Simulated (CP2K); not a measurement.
# CH5AsNSi (SMILES [H]/N=C/[SiH][AsH2]), step by step

Wanted: a structure relaxation (GFN2-xTB), then molecular dynamics (GFN2-xTB) of CH5AsNSi. 

The results are computed with CP2K 2026.2.

2 further runs of the same task are left out: 2 set aside as unsound or not needed.

## 1. Starting point

CH5AsNSi: 9 atoms, total charge 0, spin state doublet. As SMILES, `[H]/N=C/[SiH][AsH2]`. The shape comes from GFN2-xTB, which is rough for such elements, and wasn't checked as a minimum. The run starts from this shape.

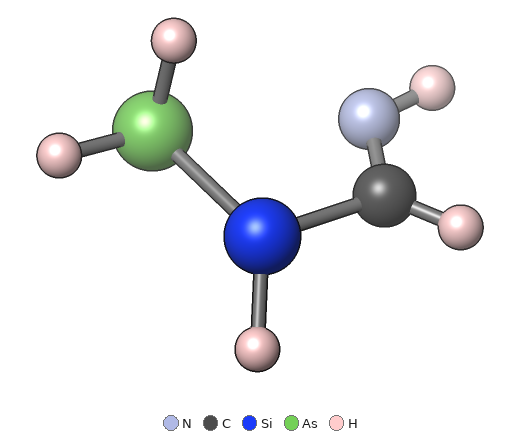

The structure, seen from a chosen angle (nitrogen light blue, carbon dark grey, silicon blue, arsenic green, hydrogen pink).

## 2. A geometry optimisation at GFN2-xTB (run 1)

File molecule.xyz:

```xyz
9

N     -0.814010     1.011070    -0.847740
C      0.387850     1.208690    -0.465440
Si     1.014210    -0.240640     0.531190
As    -0.778850    -1.659490     0.148700
H     -1.265410     1.777870    -1.343980
H      0.924630     2.146990    -0.635370
H      2.437640    -0.502910     0.241070
H     -0.313380    -2.709360     1.136030
H     -1.592690    -1.032220     1.235550
```

File gas.inp:

```
&GLOBAL
  PROJECT_NAME gas
  RUN_TYPE GEO_OPT
  PRINT_LEVEL LOW
&END
&MOTION
  &GEO_OPT
    OPTIMIZER BFGS
    MAX_ITER 100
    MAX_FORCE 4.5E-04
    RMS_FORCE 3.0E-04
  &END
  &PRINT
    &TRAJECTORY
      &EACH
        GEO_OPT 1
      &END
    &END
    &FORCES ON
      &EACH
        GEO_OPT 1
      &END
    &END
    &RESTART OFF
    &END
    &RESTART_HISTORY OFF
    &END
  &END
&END
&FORCE_EVAL
  METHOD QUICKSTEP
  &DFT
    CHARGE 0
    MULTIPLICITY 2
    LSD T
    &QS
      METHOD XTB
      EPS_DEFAULT 1.0E-10
      &XTB
        GFN_TYPE TBLITE
        &TBLITE
          METHOD GFN2
        &END
        CHECK_ATOMIC_CHARGES F
      &END
    &END
    &POISSON
      PERIODIC NONE
      POISSON_SOLVER ANALYTIC
    &END
    &SCF
      SCF_GUESS ATOMIC
      EPS_SCF 1.0E-07
      MAX_SCF 150
      ADDED_MOS 8
      &DIAGONALIZATION
        ALGORITHM STANDARD
      &END
      &MIXING
        METHOD DIRECT_P_MIXING
        ALPHA 0.4
      &END
      &SMEAR ON
        METHOD FERMI_DIRAC
        ELECTRONIC_TEMPERATURE [K] 300
      &END
    &END
    &PRINT
      &MOMENTS
        PERIODIC F
        REFERENCE COM
        MAX_MOMENT 1
      &END
      &MULLIKEN OFF
      &END
      &HIRSHFELD OFF
      &END
    &END
  &END
  &SUBSYS
    &CELL
      ABC [angstrom] 14 14.9 12.6
      PERIODIC NONE
    &END
    &TOPOLOGY
      COORD_FILE_NAME molecule.xyz
      COORD_FILE_FORMAT XYZ
      &CENTER_COORDINATES
      &END
    &END
  &END
&END
```

The run is started by

```console
$ OMP_NUM_THREADS=1 cp2k.psmp -i gas.inp > gas.out 2>&1
```

Standard output:

```text
CP2K| version string:                                       CP2K version 2026.2
[...]
 GLOBAL| Method name                                                        CP2K
[...]
 GLOBAL| Run type                                                        GEO_OPT
[...]
                             - Atoms:                                          9
[...]
                             - Spherical basis functions:                     31
[...]
 Number of electrons:                                                         12
[...]
  *** SCF run converged in    30 steps ***
[...]
 ENERGY| Total FORCE_EVAL ( QS ) energy [hartree]            -11.620160541426612
[...]
 OPT| Step number                                                              0
[...]
 OPT| Total energy [hartree]                                      -11.6201605414
[...]
 OPT| Step number                                                              2
[...]
 OPT| Total energy [hartree]                                      -11.6201764888
[...]
 OPT| Step number                                                              3
[...]
 OPT| Total energy [hartree]                                      -11.6201775684
[...]
 ***                    GEOMETRY OPTIMIZATION COMPLETED                      ***
[...]
  *** SCF run converged in     2 steps ***
[...]
  Fermi energy:                                                -0.29959317324006
[...]
 TB_DIPOLE| Moment [Debye]          1.62956139       0.19191347       0.81933613
 TB_DIPOLE| Derivative [a.u.]       0.00000000       0.00000000       0.00000000
 ENERGY| Total FORCE_EVAL ( QS ) energy [hartree]            -11.620177568437530
[...]
```

Wall time 1.3 s (1 thread of Intel Xeon Platinum 8375C at 2.90GHz (Ice Lake), shared host); peak memory 0.19 GiB.

The path in brief:

```
step  energy from the first frame kept (eV)  largest force (eV/Å)
   1                                 0.0000                0.0672
   2                                -0.0001                0.0202
   3                                -0.0001                0.0223
   4                                -0.0001                0.0223
```

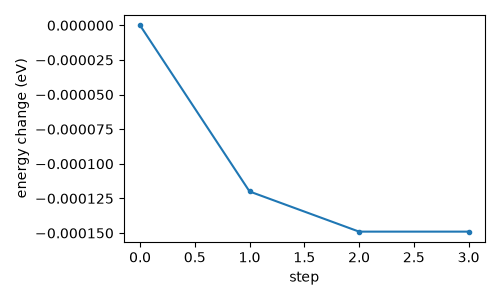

Energy along the run.

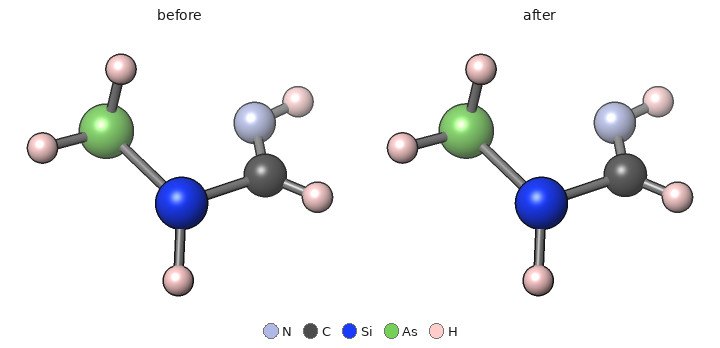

Before and after, at one scale.

After the run. Bond lengths: N1–C2 1.274 Å, C2–Si3 1.870 Å, Si3–As4 2.317 Å, N1–H5 1.019 Å, C2–H6 1.094 Å, Si3–H7 1.475 Å, As4–H8 1.514 Å, As4–H9 1.496 Å. Angles: N1–C2–Si3 110.9°, C2–Si3–As4 97.4°, N1–C2–H6 123.3°, Si3–C2–H6 125.7°, C2–N1–H5 116.7°, C2–Si3–H7 111.0°, As4–Si3–H7 127.6°, Si3–As4–H8 94.4°, Si3–As4–H9 92.4°, H8–As4–H9 89.1°.

## 3. A short trajectory at GFN2-xTB (LANGEVIN dynamics) (run 2)

File molecule.xyz:

```xyz
9

N      5.763196     8.745670     5.507660
C      6.962474     8.941368     5.889630
Si     7.591143     7.486190     6.881684
As     5.797162     6.069521     6.502438
H      5.311846     9.509885     5.007818
H      7.502789     9.877382     5.717503
H      9.015613     7.229232     6.600027
H      6.264505     5.021503     7.489610
H      4.988984     6.699912     7.591575
```

File run.inp:

```
&GLOBAL
   PROJECT_NAME run
   RUN_TYPE MD
   PRINT_LEVEL LOW
   SEED 6282
&END
&FORCE_EVAL
   METHOD QUICKSTEP
   &DFT
      CHARGE 0
      MULTIPLICITY 2
      UNRESTRICTED_KOHN_SHAM T
      &QS
         METHOD XTB
         EPS_DEFAULT 1.0E-10
         &XTB
            GFN_TYPE TBLITE
            &TBLITE
               METHOD GFN2
            &END
            CHECK_ATOMIC_CHARGES F
         &END
      &END
      &POISSON
         PERIODIC NONE
         POISSON_SOLVER ANALYTIC
      &END
      &SCF
         SCF_GUESS ATOMIC
         EPS_SCF 1.0E-07
         MAX_SCF 150
         ADDED_MOS 8
         &DIAGONALIZATION
            ALGORITHM STANDARD
         &END
         &MIXING
            METHOD DIRECT_P_MIXING
            ALPHA 0.4
         &END
         &SMEAR ON
            METHOD FERMI_DIRAC
            ELECTRONIC_TEMPERATURE [K] 300
         &END
      &END
      &PRINT
         &MOMENTS
            PERIODIC F
            REFERENCE COM
            MAX_MOMENT 1
         &END
         &MULLIKEN OFF
         &END
         &HIRSHFELD OFF
         &END
      &END
   &END
   &SUBSYS
      &CELL
         ABC [angstrom] 14 14.9 12.6
         PERIODIC NONE
      &END
      &TOPOLOGY
         COORD_FILE_NAME molecule.xyz
         COORD_FILE_FORMAT XYZ
         &CENTER_COORDINATES
         &END
      &END
   &END
&END
&MOTION
   &MD
      ENSEMBLE LANGEVIN
      STEPS 50
      TIMESTEP 0.25
      TEMPERATURE 500
      &LANGEVIN
         GAMMA 0.01
      &END
   &END
   &PRINT
      &TRAJECTORY
         &EACH
            MD 1
         &END
      &END
      &FORCES ON
         &EACH
            MD 1
         &END
      &END
      &RESTART OFF
      &END
      &RESTART_HISTORY OFF
      &END
   &END
&END
```

The run is started by

```console
$ OMP_NUM_THREADS=1 cp2k.psmp -i run.inp -o run.out
```

Standard output:

```text
CP2K| version string:                                       CP2K version 2026.2
[...]
 GLOBAL| Method name                                                        CP2K
[...]
 GLOBAL| Run type                                                             MD
[...]
                             - Atoms:                                          9
[...]
                             - Spherical basis functions:                     31
[...]
 Number of electrons:                                                         12
[...]
  *** SCF run converged in    30 steps ***
[...]
 ENERGY| Total FORCE_EVAL ( QS ) energy [hartree]            -11.620177568818089
[...]
 MD| Step number                                                               1
[...]
  *** SCF run converged in    13 steps ***
[...]
  Fermi energy:                                                -0.30017219915337
[...]
 TB_DIPOLE| Moment [Debye]          1.74016824       0.15932201       0.90532932
 TB_DIPOLE| Derivative [a.u.]       0.00007503      -0.00005081      -0.00016009
 ENERGY| Total FORCE_EVAL ( QS ) energy [hartree]            -11.613016726998159
[...]
 MD| Temperature [K]                             345.349690           312.850880
[...]
```

Wall time 4.2 s (1 thread of Intel Xeon Platinum 8375C at 2.90GHz (Ice Lake), shared host); peak memory 0.19 GiB.

Steps, from the record of the run:

```
step  potential energy change (eV)  largest force (eV/Å)  temperature (K)
   0                        0.0000                0.0223              500
   3                        0.0174                0.8769              475
   6                        0.0546                1.6123              387
   9                        0.0887                2.0303              348
  12                        0.1048                2.0502              346
  15                        0.1111                1.7526              352
  18                        0.1251                1.4171              338
  21                        0.1544                1.2591              302
  24                        0.1894                1.3248              277
  27                        0.2205                1.3838              233
  30                        0.2411                1.4277              221
  33                        0.2460                1.3913              222
  36                        0.2343                1.2664              217
  39                        0.2144                1.1629              275
  42                        0.1998                1.1795              287
  45                        0.1930                1.2284              308
  48                        0.1933                1.2433              346
  50                        0.1949                1.3074              345
```

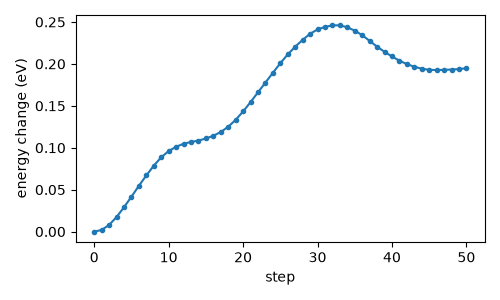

Energy along the run.

## 4. Results

| quantity | value |
| --- | --- |
| run 1, GFN2-xTB: total energy at the end | -11.62018 Eh |
| run 1, GFN2-xTB: dipole moment (from atomic charges alone) | 1.83 D |
| run 2, GFN2-xTB: potential energy of the last frame | -11.61302 Eh |

What this shows: The dipole (run 1, GFN2-xTB) comes from point charges on the atoms alone, without atomic dipoles, so it is partial. The optimisation (run 1, GFN2-xTB) took 3 steps and changed the energy by -0.000 eV. The run spans only 12 fs, so it is not equilibrated: the temperature averages 268 K over its second half, against 500 K at the start, as kinetic energy flows into the vibrations of a start near a minimum.
